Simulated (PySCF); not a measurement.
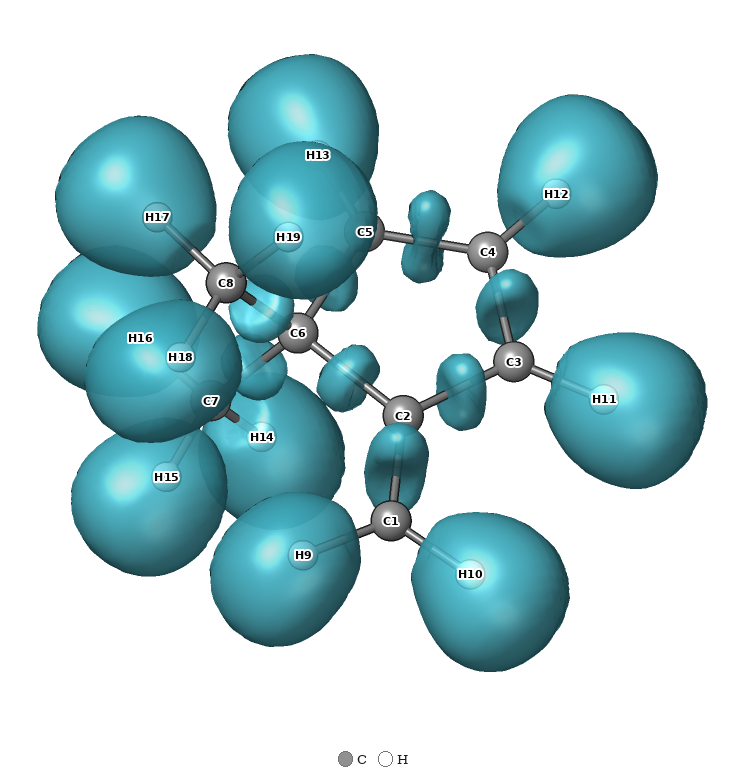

C$_{8}$H$_{11}$ (SMILES [CH2]C1=CC=CC1(C)C) (doublet). Isosurface of the electron localisation function at 0.85 (cyan), seen at a tilt. Core shells and regions of very low density are left out.

Geometry: GFN2-xTB.

Method: PySCF, UKS B3LYP, pcH-1 on C H, non-relativistic, mean-field spin-orbit, GIAO.

```xyz
19

C     2.1183   -0.4902    0.0327
C     1.0169    0.2882    0.0722
C     0.9727    1.6934    0.2229
C    -0.3622    2.1275    0.2214
C    -1.2010    1.0670    0.0756
C    -0.4178   -0.2087   -0.0385
C    -0.6707   -0.8842   -1.3914
C    -0.7671   -1.1705    1.1028
H     2.0592   -1.5573   -0.0852
H     3.1025   -0.0636    0.1175
H     1.8362    2.3252    0.3232
H    -0.6667    3.1555    0.3220
H    -2.2743    1.0926    0.0389
H    -0.4172   -0.2051   -2.2023
H    -0.0616   -1.7798   -1.4856
H    -1.7183   -1.1625   -1.4838
H    -1.8211   -1.4365    1.0612
H    -0.1749   -2.0791    1.0257
H    -0.5627   -0.7025    2.0633
```

Identify the bonds, lone pairs and shells in this picture.

The surface consists of eight regions between bonded C–C atoms (shared pairs) and eleven regions around hydrogen nuclei. Profiles from the grid: C–C (1.35 Å): the ELF peaks at about 0.95 between the atoms: localised, covalent bonding. C–H (1.07 Å): the ELF climbs to about 1 towards the hydrogen, as it does in any bond to H; a covalent bond by its length.

Timing: the PySCF run behind this (19 atoms in its input) took 1.8 min (wall time) on one thread of Arm Neoverse V2, with a peak memory of 0.97 GiB. The host was shared with other jobs.
